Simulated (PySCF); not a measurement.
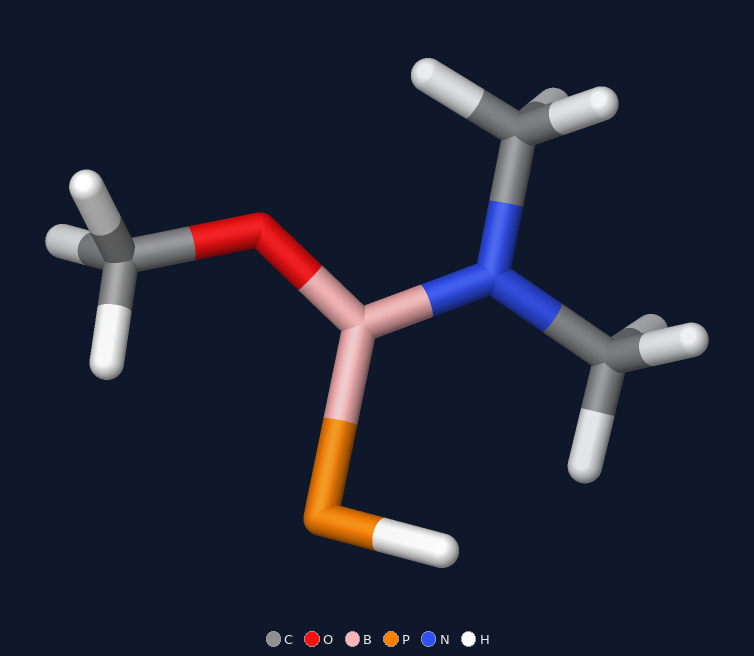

State: neutral, doublet. The geometry was computed by an optimisation with GFN2-xTB. No frequency run is at hand to confirm it as a minimum. Properties computed with UKS B3LYP, pcH-1 on B C H N O P, non-relativistic (PySCF 2.14.0).

> What is the isotropic g value?

2.01150.

> Estimate the ⟨S²⟩ of the determinant.

0.754.

The geometry is semi-empirical. Around B, P such bond lengths and angles can be off by a tenth of an ångström or more and by several degrees, and values that hang on the shape move with them.

Run time: the PySCF run behind this (17 atoms in its input) took 1.9 min of wall time on one thread of AMD EPYC, with a peak memory of 0.97 GiB. The host was shared with other jobs.
